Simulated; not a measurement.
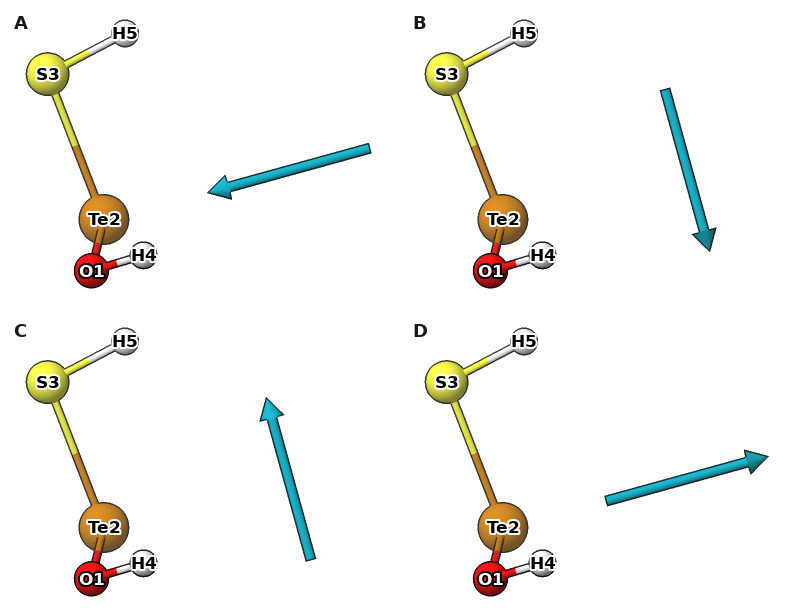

The same molecule four times, each with an arrow. Computed geometry: PBE0-D4/def2-TZVP optimisation. No frequency run is at hand to confirm it as a minimum. Properties computed with RKS PBE0-D4/def2-TZVP, core potentials on Te.

> Which arrow points along the dipole moment, from the negative to the positive end?

D. The dipole moment is 2.35 D; it points from the side of O1 to the side of H5 (the outermost atoms at the two ends).

A run of the PBE0-D4/def2-TZVP relaxation behind this (5 atoms in its input) took 21 s (wall time) on 2 threads of Intel Xeon Platinum 8259CL. The host was shared with other jobs. The program was a development build.
